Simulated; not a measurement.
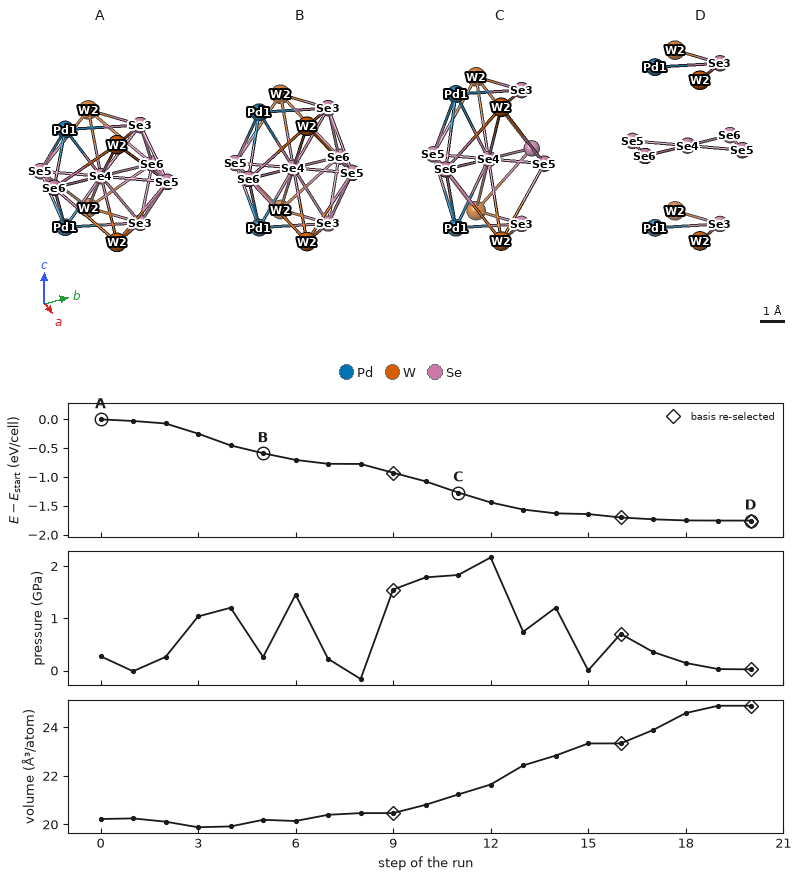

Frames of a relaxation of crystalline PdWSe4 (a generated structure, set up in P-6m2) (coarse preliminary run), marked on the history of the run. A ball-and-stick model of the atoms within 4.2 Å of the atom that moves most (axes of the cell of the calculation), seen slightly off an axis.

All numbers below come from DFT PBE, scalar-relativistic, plane waves, PAW. Set-up: plane-wave cutoff 420 eV; k-point mesh 6 × 6 × 4; occupations gaussian; smearing width 0.1 eV; no spin polarisation; cell and atoms relaxed; force threshold 0.04 eV/Å; at most 70 steps.

### What happens along the run?

The largest moves relative to the cell, 0.067 Å, are those of Se4, Se5 and Se6. Se4 goes along [1 2 0]. Pd and W stay in place. The volume changes by +23.1 %, with a = b 5.687 → 4.919 Å (−13.5 %), c 4.333 → 7.126 Å (+64.4 %). Among the contacts that change: Pd1–Se4 2.674 → 3.836 Å, Se3–Se4 2.764 → 3.834 Å, W2–Se4 3.576 → 4.329 Å, Se4–Se5 2.972 → 2.455 Å. Near contacts open: Pd1–Se4 (2.67 → 3.84 Å), Pd1–Se5 (2.67 → 3.84 Å), Pd1–Se6 (2.67 → 3.84 Å), Se3–Se4 (2.76 → 3.83 Å). The space group stays P-6m2 (No. 187). The energy falls by 1.752 eV per cell of the calculation in 17 accepted moves (20 points after the start). Largest force component: 0.08 eV/Å at the start, 0.0016 eV/Å at the end. Pressure: 0.28 GPa at the start and 0.02 GPa at the end. At 3 points the geometry stayed and the basis and grid were re-selected for the new cell (energy shift of 0.152 eV per cell of the calculation at most each time). The run took 8.9 min on 1 thread of Intel(R) Xeon(R) Processor @ 2.50GHz (Skylake/Cascade Lake) (shared host), peak memory 0.5 GiB. Energy changes below include the shifts from bases selected anew. From step 0 to 5: Se atoms move most (0.06 Å), volume −0.2 %, energy −0.586 eV per cell of the calculation. From step 5 to 11: volume +5.2 %, energy −0.680 eV per cell of the calculation. From step 11 to 20: volume +17.2 %, energy −0.486 eV per cell of the calculation.

```csv
step,"E − E(0), meV/atom","largest force component, eV/Å","pressure, GPa","volume, Å³/atom",note
0,0.00,0.0797,0.28,20.227,
1,-4.72,0.0054,-0.01,20.251,
2,-11.88,0.0522,0.26,20.116,
3,-41.27,0.0055,1.04,19.887,
4,-75.16,0.1363,1.20,19.920,
5,-97.69,0.5871,0.26,20.193,
6,-117.03,0.7263,1.46,20.144,
7,-128.21,0.1252,0.23,20.399,
8,-128.68,0.0008,-0.16,20.469,
9,-154.02,0.0032,1.55,20.469,"same geometry, new basis"
10,-178.87,0.0591,1.79,20.811,
11,-211.01,0.1042,1.83,21.236,
12,-239.60,0.0597,2.17,21.646,
13,-260.15,0.0404,0.74,22.432,
14,-271.11,0.0069,1.21,22.839,
15,-273.18,0.0107,0.00,23.339,
16,-283.03,0.0113,0.70,23.339,"same geometry, new basis"
17,-288.35,0.0308,0.36,23.893,
18,-291.56,0.0099,0.15,24.589,
19,-291.89,0.0017,0.03,24.891,
20,-292.07,0.0016,0.02,24.891,"same geometry, new basis"
```
